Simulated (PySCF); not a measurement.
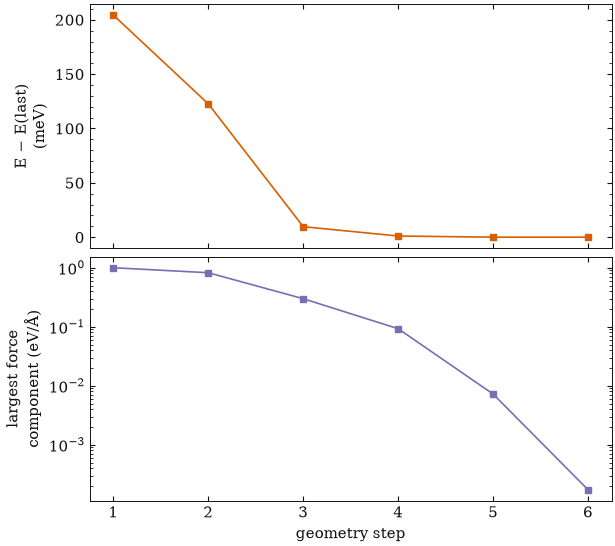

History of a geometry optimisation. The start has point group D∞h, which is kept. A held symmetry can leave a saddle point.

- system: FSr2 molecule (charge +1), multiplicity 3
- method: UKS-based PBE0, F def2-TZVP, Sr def2-TZVP with ECP28; non-relativistic Hamiltonian with scalar-relativistic core potentials; density fitting in PySCF 2.14.0

Question: How did it end, and what did it gain?

Answer: The optimisation met its thresholds at geometry 6, counting the start as the first. The energy fell by about 200 meV from the first step to the last. The largest force component goes from about 1 eV/Å at the start to 1.7 × 10⁻⁴ eV/Å at the end.

Time and hardware: the PySCF run behind this (3 atoms in its input) took 6.9 s on 4 threads (processor not recorded).
